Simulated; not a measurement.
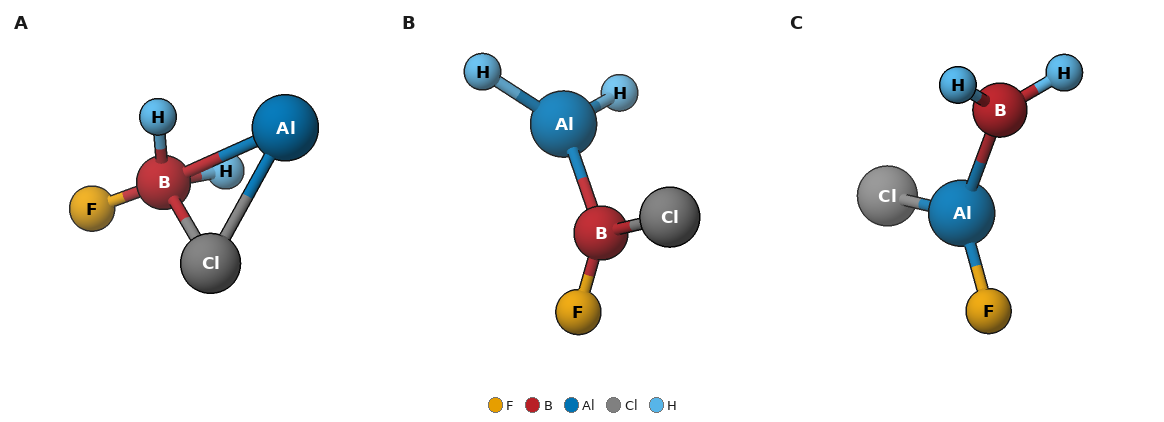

3 stationary structures of one formula. Geometries: PBE0-D4/def2-TZVP. Electronic energies: ωB97M-V/def2-TZVPP, without zero-point energy. No frequency run is at hand to confirm each as a minimum.

### Rank them by energy, lowest first.

C is lowest (Cs); A lies 12.9 kcal/mol above it (Cs), B lies 27.1 kcal/mol above it (Cs).

Timing: 3 timed runs behind this (wB97M-V/def2-TZVPP; inputs of 6 atoms) took 2.5 to 3.3 s of wall time each, on 2 threads of AMD EPYC 9R45 or Intel Xeon 6975P-C. The hosts were shared with other jobs. The program was a development build.
